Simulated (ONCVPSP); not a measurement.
# Pseudopotential generation, with input and output: Ti

- system: titanium (Ti, Z = 22), core [Ar], reference valence 3d2 4s2, valence charge 4.
- method: ONCV potential, Wu-Cohen, scalar-relativistic, made with ONCVPSP 4.0.1

### The input
```
# ATOM AND REFERENCE CONFIGURATION
# atsym  z   nc   nv     iexc    psfile
  Ti 22.00    5    2  -118130      upf
#
#   n    l    f
    1    0    2.00
    2    0    2.00
    2    1    6.00
    3    0    2.00
    3    1    6.00
    3    2    2.00
    4    0    2.00
#
# PSEUDOPOTENTIAL AND OPTIMIZATION
# lmax
    2
#
#   l,   rc,      ep,       ncon, nbas, qcut
    0    2.70    0.00    5    8    2.30
    1    2.55    0.06    3    6    2.80
    2    2.25    0.00    4    9    6.90
#
# LOCAL POTENTIAL
# lloc, lpopt,  rc(5),   dvloc0
    4    5    1.75    1.00
#
# VANDERBILT-KLEINMAN-BYLANDER PROJECTORs
# l, nproj, debl
    0    2    1.60
    1    2    0.45
    2    2    3.90
#
# MODEL CORE CHARGE
# icmod, fcfact, rcfact
    0    0.00    0.00
#
# LOG DERIVATIVE ANALYSIS
# epsh1, epsh2, depsh
   -2.00    5.00    0.02
#
# OUTPUT GRID
# rlmax, drl
    6.00    0.01
#
# TEST CONFIGURATIONS
# ncnf
    4
# nvcnf
#   n    l    f
    2
    3    2    2.00
    4    0    1.00
#
    2
    3    2    2.00
    4    0    0.00
#
    2
    3    2    1.00
    4    0    0.00
#
    3
    3    2    2.00
    4    0    0.00
    4    1    1.00
#
```

Hardware: 1 CPU thread, shared host.

Command:
```bash
oncvpsp.x < Ti.dat > Ti.out
```

### Log (extracts)
```
ONCVPSP  (Optimized Norm-Conservinng Vanderbilt PSeudopotential)
scalar-relativistic version 4.0.1

#   n    l    f        energy (Ha)
    1    0    2.00    -1.7886024E+02
    2    0    2.00    -1.9718188E+01
    2    1    6.00    -1.6326664E+01
    3    0    2.00    -2.2957430E+00
    3    1    6.00    -1.4257810E+00
    3    2    2.00    -1.5738879E-01
    4    0    2.00    -1.6486942E-01

Reference configufation results
  iterations    26
  all-electron total energy (Ha)   -8.53204745D+02

Begin loop to  construct optimized pseudo wave functions
and semi-local pseudopoentials for all angular momenta

   Wellstate for l =  0  n =  6
     eigenvalue =   1.4351
     asymptotic potential =   1.9351
     half-point radius =  5.2271

Calculating optimized projector #   1

 for l=   0

    Fraction of norm inside rc  0.294712
    Optimizing pswf for qcut=   2.30 a_B^-1,  ecut=   2.65 Ha
    Residual kinetic energy error=  9.50D-04 Ha

    Energy error per electron        Cutoff
         Ha          eV             Ha
         0.01000     0.27211        1.44
         0.00100     0.02721        2.66
         0.00010     0.00272        6.46
         0.00001     0.00027       13.27

Calculating optimized projector #   2

 for l=   0

    Fraction of norm inside rc  0.156939
    Optimizing pswf for qcut=   2.30 a_B^-1,  ecut=   2.65 Ha
    Residual kinetic energy error=  8.22D-02 Ha

    Energy error per electron        Cutoff
         Ha          eV             Ha
         0.01000     0.27211        4.90
         0.00100     0.02721       21.99
         0.00010     0.00272       29.46
         0.00001     0.00027       33.23

WARNING wellstate: moderately localized bound state found for n= 4 l=  1
WARNING scattering state with energy  0.05000000
WARNING will be used for the first projector

   Wellstate for l =  1  n =  4
     eigenvalue =   0.0500
     asymptotic potential =   0.5500
     half-point radius =  4.9314

   Wellstate for l =  1  n =  5
     eigenvalue =   0.5000
     asymptotic potential =   1.0000
     half-point radius =  6.3333

Calculating optimized projector #   1

 for l=   1

    Fraction of norm inside rc  0.221972
    Optimizing pswf for qcut=   2.81 a_B^-1,  ecut=   3.94 Ha
    Residual kinetic energy error=  9.52D-05 Ha

    Energy error per electron        Cutoff
         Ha          eV             Ha
         0.01000     0.27211        0.92
         0.00100     0.02721        2.28
         0.00010     0.00272        4.36
         0.00001     0.00027       23.66

Calculating optimized projector #   2

 for l=   1

    Fraction of norm inside rc  0.197484
    Optimizing pswf for qcut=   2.81 a_B^-1,  ecut=   3.94 Ha
    Residual kinetic energy error=  4.24D-03 Ha

    Energy error per electron        Cutoff
         Ha          eV             Ha
         0.01000     0.27211        1.93
         0.00100     0.02721       13.91
         0.00010     0.00272       26.37
         0.00001     0.00027       49.84

   Wellstate for l =  2  n =  6
     eigenvalue =   3.7426
     asymptotic potential =   4.2426
     half-point radius =  3.6997

Calculating optimized projector #   1

 for l=   2

    Fraction of norm inside rc  0.799164
    Optimizing pswf for qcut=   6.90 a_B^-1,  ecut=  23.82 Ha
    Residual kinetic energy error=  3.00D-06 Ha

    Energy error per electron        Cutoff
         Ha          eV             Ha
         0.01000     0.27211       15.09
         0.00100     0.02721       18.29
         0.00010     0.00272       20.68
         0.00001     0.00027       23.01

Calculating optimized projector #   2

 for l=   2

    Fraction of norm inside rc  0.195598
    Optimizing pswf for qcut=   6.90 a_B^-1,  ecut=  23.82 Ha
    Residual kinetic energy error=  4.12D-04 Ha

    Energy error per electron        Cutoff
         Ha          eV             Ha
         0.01000     0.27211       19.63
         0.00100     0.02721       22.86
         0.00010     0.00272       50.18
         0.00001     0.00027       79.36

Construct Vanderbilt / Kleinmman-Bylander projectors

B matrix Hermiticity error, ll=   0
   1   2   -4.8159E-05

  Orthonormal projector coefficients  3.9637E+00  5.8829E-01

B matrix Hermiticity error, ll=   1
   1   2    1.2290E-05

  Orthonormal projector coefficients  7.6729E+00  9.5462E-01

B matrix Hermiticity error, ll=   2
   1   2    1.0487E-04

  Orthonormal projector coefficients -4.8775E+00 -1.7109E+00

Pseudoatom total energy   -3.235623

Diagnostic tests using Vanderbilt-Kleinman-Bylander pseudopotentials
  1 or more projectors used as specified by nproj input data

   l    rcore       rmatch      e in        delta e   norm test  slope test

   0   2.7102019   2.7924895  -0.1648694  -0.0000002   1.0000086   0.9999962
   0   2.7102019   2.7924895   1.4351306   0.0000033   1.0005202   1.0005202

   1   2.5528297   2.6303391   0.0500000  -0.0000844   0.9997433   0.9997433
   1   2.5528297   2.6303391   0.5000000   0.0001887   0.9997890   0.9997890

   2   2.2514601   2.3198193  -0.1573888  -0.0000006   1.0000210   1.0000236
   2   2.2514601   2.3198193   3.7426112   0.0000091   1.0000213   1.0000213

 Testing for bound ghosts
   n   l    E NL Schr. Eq   E Basis Diag.   E Cutoff

   1   0       -0.164870       -0.161741     35.44

   2   1       -0.052902       -0.030903     23.28

   3   2       -0.157389       -0.156532     87.47

 Testing for highly-localized positive-energy ghosts
       l    <radius>/rc     E Basis Diag.   E Cutoff

       0        0.235119        1.545079     35.44  WARNING - GHOST(+)

       1        0.999298        1.488268     23.28  WARNING - GHOST(+)

       1        0.907900       24.488641     23.28  WARNING - GHOST(+)

Test configuration 0

   n   l     f        eae           eps        diff
   1   0  2.0000 -178.86023921
   2   0  2.0000  -19.71818810
   2   1  6.0000  -16.32666363
   3   0  2.0000   -2.29574304
   3   1  6.0000   -1.42578102
   3   2  2.0000   -0.15738879   -0.15738937   -5.74D-07
   4   0  2.0000   -0.16486942   -0.16486966   -2.37D-07

    Total energies and differences
      AE_ref= -8.53204745D+02  AE_tst= -8.53204745D+02  dif=  0.00D+00
      PS_ref= -3.23562270D+00  PS_tst= -3.23562270D+00  dif= -1.78D-15
      PSP excitation error=  1.78D-15

Test configuration 1

   n   l     f        eae           eps        diff
   1   0  2.0000 -179.13237913
   2   0  2.0000  -19.98473987
   2   1  6.0000  -16.59370606
   3   0  2.0000   -2.56427259
   3   1  6.0000   -1.69453248
   3   2  2.0000   -0.41900882   -0.41979505   -7.86D-04
   4   0  1.0000   -0.37986814   -0.38132818   -1.46D-03

    Total energies and differences
      AE_ref= -8.53204745D+02  AE_tst= -8.52934065D+02  dif=  2.71D-01
      PS_ref= -3.23562270D+00  PS_tst= -2.96436646D+00  dif=  2.71D-01
      PSP excitation error= -5.77D-04

Test configuration 2

   n   l     f        eae           eps        diff
   1   0  2.0000 -179.45546937
   2   0  2.0000  -20.30005177
   2   1  6.0000  -16.90968339
   3   0  2.0000   -2.88009284
   3   1  6.0000   -2.00972209
   3   2  2.0000   -0.72178736   -0.71846423    3.32D-03

    Total energies and differences
      AE_ref= -8.53204745D+02  AE_tst= -8.52441195D+02  dif=  7.64D-01
      PS_ref= -3.23562270D+00  PS_tst= -2.47339125D+00  dif=  7.62D-01
      PSP excitation error=  1.32D-03

Test configuration 3

   n   l     f        eae           eps        diff
   1   0  2.0000 -180.09193542
   2   0  2.0000  -20.96738549
   2   1  6.0000  -17.57428799
   3   0  2.0000   -3.48768091
   3   1  6.0000   -2.60483046
   3   2  1.0000   -1.27497117   -1.24454609    3.04D-02

    Total energies and differences
      AE_ref= -8.53204745D+02  AE_tst= -8.51451501D+02  dif=  1.75D+00
      PS_ref= -3.23562270D+00  PS_tst= -1.49644312D+00  dif=  1.74D+00
      PSP excitation error=  1.41D-02

Test configuration 4

   n   l     f        eae           eps        diff
   1   0  2.0000 -179.17784391
   2   0  2.0000  -20.02848532
   2   1  6.0000  -16.63745774
   3   0  2.0000   -2.60965764
   3   1  6.0000   -1.73954972
   3   2  2.0000   -0.45891353   -0.46026919   -1.36D-03
   4   1  1.0000   -0.26400155   -0.26501636   -1.01D-03

    Total energies and differences
      AE_ref= -8.53204745D+02  AE_tst= -8.52794949D+02  dif=  4.10D-01
      PS_ref= -3.23562270D+00  PS_tst= -2.82570480D+00  dif=  4.10D-01
      PSP excitation error= -1.22D-04
```

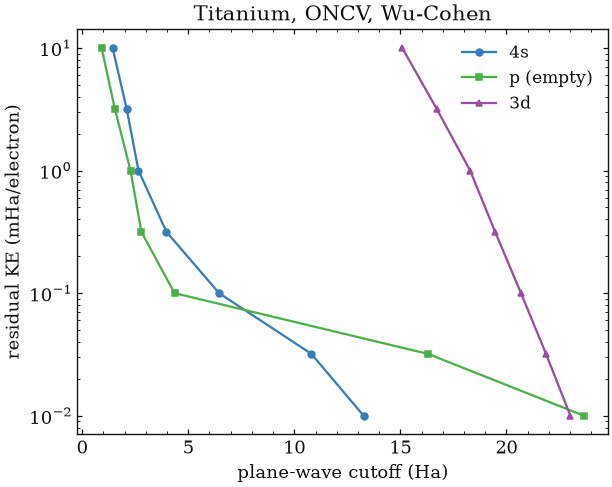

Residual kinetic energy of the pseudo-waves (the first of each channel, and further valence shells) beyond the plane-wave cutoff, as the generator prints it.

- Cutoffs for 1 mHa per electron: 3d: 18 Ha; 4s: 2.7 Ha; p (empty): 2.3 Ha.
- Hardest wave at 1 mHa per electron: 3d, with rc = 2.25 bohr and qcut = 6.9 1/bohr. The optimisation minimises, but can't always remove, the kinetic energy above qcut²/2 = 23.8 Ha, and a larger rc would as a rule soften the wave at some cost in transferability.
- Cutoffs for the occupied states: 18 Ha for 1 mHa and 21 Ha for 0.1 mHa per electron. The first is set by 3d.

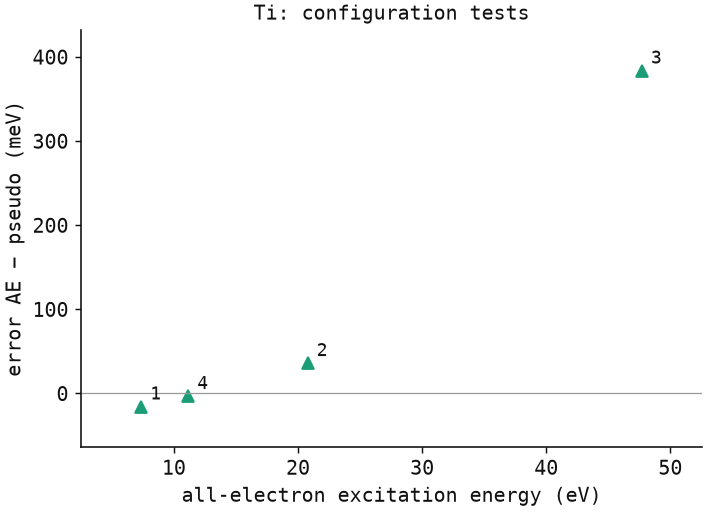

Errors, all-electron minus pseudo, of the energies of valence configurations relative to the unpolarised reference 3d2 4s2. Points: 1 = 3d2 4s1; 2 = 3d2 4s0; 3 = 3d1 4s0; 4 = 3d2 4s0 4p1.

- Worst configuration: 3d1 4s0 (charge +3): the error is +384 meV on an all-electron energy of +47.71 eV relative to the reference, or 0.8 %.
- Errors in meV: 3d2 4s1: -16; 3d2 4s0: +36; 3d1 4s0: +384; 3d2 4s0 4p1: -3.3.
- Configurations within 10 meV and within 50 meV: 1 and 3 of 4.

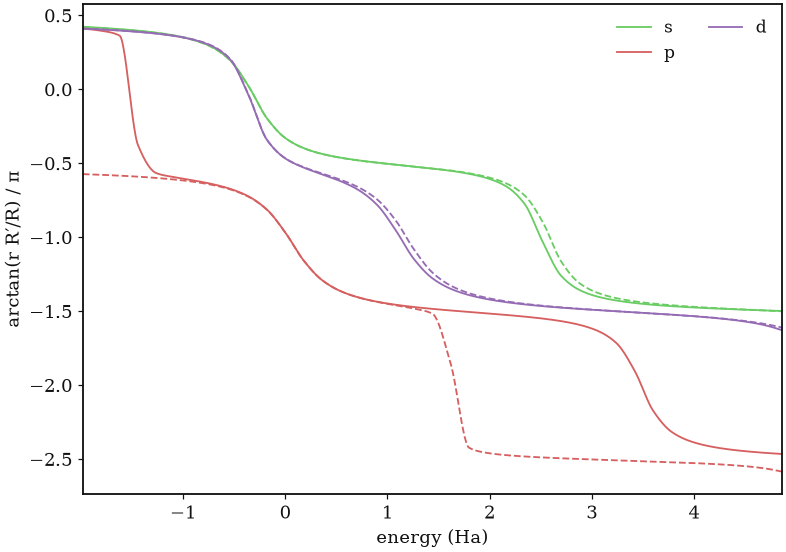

Unwrapped phase arctan(r R′/R) in units of π against energy, all-electron (solid) and pseudo (dashed); the pseudo phase is matched to the all-electron one at the reference energy. Here R(r) is the radial function. A near-vertical step is a level narrower than the spacing of the points behind the curves. Not drawn: f: not judged.

- Range over which the phases agree within 0.05 rad: s: up to about 2.1 Ha; p: between about -1.1 and 1.3 Ha; d: up to about 0.7 Ha.
- Ghost states: Going away from the reference energies, the phases part by more than π/2 in: p at about 1.7 Ha (above its reference energy, pseudo phase lower, at the flagged ghost); p at about -1.5 Ha (below its reference energy, pseudo phase lower, at the 3p core level, which only the all-electron atom has). Such a step is either a state that only one of the two atoms has or an ordinary level shifted in energy. The separate test gives: no bound ghost flagged; GHOST(+) flagged for s at 42.0 eV, p at 40.5 eV (flags above 300 eV left out).

### Results in brief

- outcome: generated
- cutoffs needed: 18 Ha and 21 Ha (the cutoffs at which the residual kinetic energy of the hardest occupied pseudo-wave falls to 1 and 0.1 mHa per electron)
- ghost test: no bound ghost flagged; GHOST(+) flagged for s at 42.0 eV, p at 40.5 eV (flags above 300 eV left out)
- largest excitation error: +384 meV (all-electron minus pseudo) for 3d1 4s0, out of 4 test configurations
- range over which the phases arctan(r R′/R) at the test radius agree within 0.05 rad (a looser test near the poles than one of phase shifts): s: up to about 2.1 Ha; p: between about -1.1 and 1.3 Ha; d: up to about 0.7 Ha; f: not judged, local potential alone
- wall time: 3.1 s

### Notes

An excitation error of 384 meV in its own tests makes this a poorly transferable potential. Warnings of the program, in the generation or the tests: wellstate: moderately localized bound state found for n= 4 l= 1.
